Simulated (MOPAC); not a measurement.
**PM7 run of SiHF3 (SMILES F[SiH](F)F)**

What is the vertical ionisation energy of SiHF3 at PM7? 

The results are computed with MOPAC 23.2.5.

10 further runs of the same task are left out: 10 set aside as unsound or not needed.

## 1. The structure to begin with

SiHF3: 5 atoms, total charge 0, spin state singlet. As SMILES, `F[SiH](F)F`. The shape was relaxed beforehand at PM7.

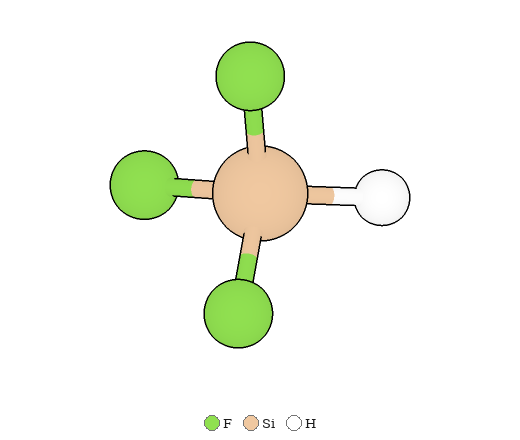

Viewed from a chosen angle; fluorine green, silicon light orange, hydrogen white.

## 2. The harmonic vibrations at PM7

The input, job.mop:

```
THERMO(200,600,200) FORCE PM7 AUX(PRECISION=6) THREADS=1
F3HSi charge 0

F     -0.465400 1    -0.064674 1     1.459550 1
Si     0.072164 1     0.016336 1    -0.004125 1
F     -0.594619 1     1.270348 1    -0.652658 1
F     -0.499102 1    -1.227445 1    -0.755368 1
H      1.538367 1     0.074814 1    -0.056834 1
```

Started as:

```console
$ mopac job.mop
```

job.out:

```text
MOPAC v23.2.5
PM7 CALCULATION RESULTS
[...]
           Empirical Formula: H F3 Si  =     5 atoms
      MOLECULAR POINT GROUP   :   C3v
[...]
 DIPOLE           X         Y         Z       TOTAL
 POINT-CHG.     1.311    -1.756     2.671     3.455
 HYBRID        -0.596     0.798    -1.214     1.570
 SUM            0.715    -0.958     1.457     1.885
          GRADIENT NORM =   0.06920
[...]
          ZERO POINT ENERGY      10.641 KCAL/MOL
[...]
 FREQUENCY           245.70         F 1 -- Si2         +30.9% (103.7%)      0.1%
[...]
 FREQUENCY           342.80         Si2 -- F 3         +27.7% (114.3%)      0.0%
[...]
 FREQUENCY           769.24         Si2 -- H 5         +96.4% ( 95.4%)      0.0%
[...]
 FREQUENCY           839.71         F 1 -- Si2         +31.3% ( 65.3%)     67.1%
[...]
 FREQUENCY           952.52         Si2 -- F 4         +43.2% ( 86.6%)     95.4%
[...]
 FREQUENCY          2325.78         Si2 -- H 5         +99.4% (100.0%)    100.0%
[...]
   TEMP. (K)   PARTITION FUNCTION   H.O.F.    ENTHALPY  HEAT CAPACITY ENTROPY
                                   KCAL/MOL   CAL/MOLE    CAL/K/MOL  CAL/K/MOL
 298.00  VIB.     0.2795D+01                  1056.9006     7.9865     5.5892
         ROT.     0.1929D+05                   888.2803     2.9808    22.5896
         INT.     0.5393D+05                  1945.1809    10.9673    28.1789
         TRA.     0.7722D+27                  1480.4672     4.9680    39.2693
         TOT.                     -282.603    3425.6480    15.9353    67.4481
 200.00  VIB.     0.1609D+01                   409.1943     5.1646     2.9911
         ROT.     0.1061D+05                   596.1613     2.9808    21.4010
[...]
           FORCE CONSTANT IN CARTESIAN COORDINATES (Millidynes/A)
    ATOM   CHEMICAL       X               Y               Z
   NUMBER   SYMBOL  FORCE CONSTANT  FORCE CONSTANT  FORCE CONSTANT
      1       F        5.731177        0.316326        0.328842
      2      Si        7.328409        7.202513        6.829393
      3       F        0.747006        5.300497        0.328842
      4       F        0.746275        1.095047        4.535023
      5       H        0.728894        1.048097        1.994120
[...]
 * JOB ENDED NORMALLY *
[...]
```

Run time: 0.06 s. Hardware: 1 thread of Arm Neoverse V1, shared host.

## 3. The doublet cation: the energy at PM7

The input, f3hsi.mop:

```
PM7 DOUBLET 1SCF DISP CHARGE=1 AUX(PRECISION=9) THREADS=1
energy of F3HSi

F     -0.465400 1    -0.064674 1     1.459550 1
Si     0.072164 1     0.016336 1    -0.004125 1
F     -0.594619 1     1.270348 1    -0.652658 1
F     -0.499102 1    -1.227445 1    -0.755368 1
H      1.538367 1     0.074814 1    -0.056834 1
```

Started as:

```console
$ mopac f3hsi.mop
```

f3hsi.out:

```text
MOPAC v23.2.5
PM7 CALCULATION RESULTS
[...]
           Empirical Formula: H F3 Si  =     5 atoms
      MOLECULAR POINT GROUP   :   C3v
[...]
     SCF FIELD WAS ACHIEVED
[...]
                              SUM =         44.62782 KCAL/MOL = FINAL HEAT OF FORMATION
          TOTAL ENERGY            =      -1503.62610 EV
          ELECTRONIC ENERGY       =      -3027.11895 EV
          CORE-CORE REPULSION     =       1523.49285 EV
          COSMO AREA              =         91.47 SQUARE ANGSTROMS
          COSMO VOLUME            =         77.64 CUBIC ANGSTROMS
          IONIZATION POTENTIAL    =         21.255397 EV
          ALPHA SOMO LUMO (EV)    =        -21.255 -7.089
          BETA  SOMO LUMO (EV)    =        -22.130-13.923
          NO. OF ALPHA ELECTRONS  =         13
          NO. OF BETA  ELECTRONS  =         12
          MOLECULAR WEIGHT        =         86.0886         POINT GROUP:  C3v
[...]
                             CARTESIAN COORDINATES
   1    F       -0.465400000    -0.064674000     1.459550000
   2   Si        0.072164000     0.016336000    -0.004125000
   3    F       -0.594619000     1.270348000    -0.652658000
   4    F       -0.499102000    -1.227445000    -0.755368000
   5    H        1.538367000     0.074814000    -0.056834000
           Empirical Formula: H F3 Si  =     5 atoms
      MOLECULAR POINT GROUP   :   C3v
[...]
              NET ATOMIC CHARGES AND DIPOLE CONTRIBUTIONS
  ATOM NO.   TYPE          CHARGE      No. of ELECS.   s-Pop       p-Pop       d-Pop
    1          F          -0.062275        7.0623     1.92551     5.13676
    2         Si           0.810697        3.1893     0.83815     2.02342     0.32773
    3          F          -0.062306        7.0623     1.92550     5.13680
    4          F          -0.062405        7.0624     1.92550     5.13691
    5          H           0.376290        0.6237     0.62371
 DIPOLE           X         Y         Z       TOTAL
 POINT-CHG.     4.981     0.199    -0.179     4.988
 HYBRID        -0.431    -0.017     0.015     0.431
 SUM            4.551     0.182    -0.163     4.557
[...]
                    (S**2)  =    0.756581
[...]
 * JOB ENDED NORMALLY *
[...]
```

It took 0.04 s on 1 thread of Arm Neoverse V1, shared host.

## 4. Summary of results

Level: PM7.

```
                                          quantity            value
                     run 2, PM7: heat of formation  -282.6 kcal/mol
                      doublet cation: total energy     -55.25724 Eh
        doublet cation: HOMO energy (over α and β)        -21.25 eV
                 doublet cation: dispersion energy     -0.19 kJ/mol
                 doublet cation: heat of formation    44.6 kcal/mol
                              doublet cation: ⟨S²⟩            0.757
vertical ionisation energy (to the doublet cation)        14.190 eV
```

In words: The vertical ionisation energy comes to 14.19 eV (327 kcal/mol).
